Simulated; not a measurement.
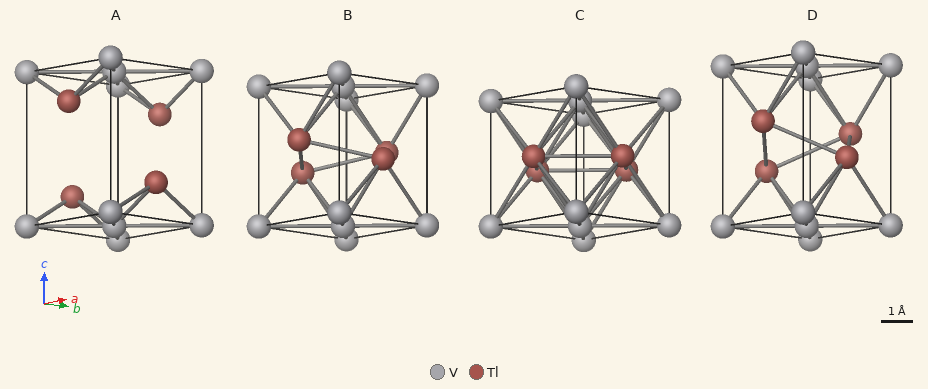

4 geometries from one relaxation of solid TlV (built on the litharge_129 type) (coarse preliminary run), in shuffled order. The picture is a ball-and-stick view of the cell of the calculation, seen from a free direction.

Case: litharge type (P4/nmm, No. 129).

These are results of DFT PBE, scalar-relativistic, plane waves, PAW, not measurements. Set-up: plane-wave cutoff 420 eV; k-point mesh 4 × 4 × 4; occupations gaussian; smearing width 0.1 eV; no spin polarisation; cell and atoms relaxed; force threshold 0.04 eV/Å; at most 70 steps.

Question: Put them in the order of the run, from the start to the converged end.

Answer: A, D, B, C. They are steps 0, 4, 7, 12, at +6.452 eV per cell of the calculation, +0.772 eV per cell of the calculation, +0.544 eV per cell of the calculation relative to the last. The largest moves relative to the cell, 1.12 Å, are those of Tl atoms. V stays in place. The volume changes by −15.5 %, with a = b 4.106 → 4.188 Å (+2.0 %), c 5.189 → 4.216 Å (−18.7 %). Some distances before and after: Tl–V 4.468 → 2.971 Å, Tl–Tl 3.999 → 2.961 Å, Tl–V 2.388 → 2.971 Å, V–V 2.904 → 2.961 Å. New near contacts form: Tl–V (4.47 → 2.97 Å). Bond angles that change, for instance: V–Tl–V 118.6° → 89.6°, V–Tl–V 74.9° → 59.8°. The space group (tolerance 0.01 Å) goes from P4/nmm (No. 129) to P4/mmm (No. 123). After 11 accepted moves (12 points after the start) the energy has fallen by 6.452 eV per cell of the calculation. Largest force component: 7.3 eV/Å at the start, 0.00066 eV/Å at the end. The pressure goes from 33.11 to −0.05 GPa. At 1 point the geometry stayed and the basis and grid were re-selected for the new cell (energy shift of 2.5 meV per cell of the calculation at most each time). The run took 23 s on 1 thread of Intel(R) Xeon(R) 6975P-C (Granite Rapids), on a shared host, peak memory 0.41 GiB.

Limits of the set-up: the k-point mesh may be coarse for a cell with partly filled bands.
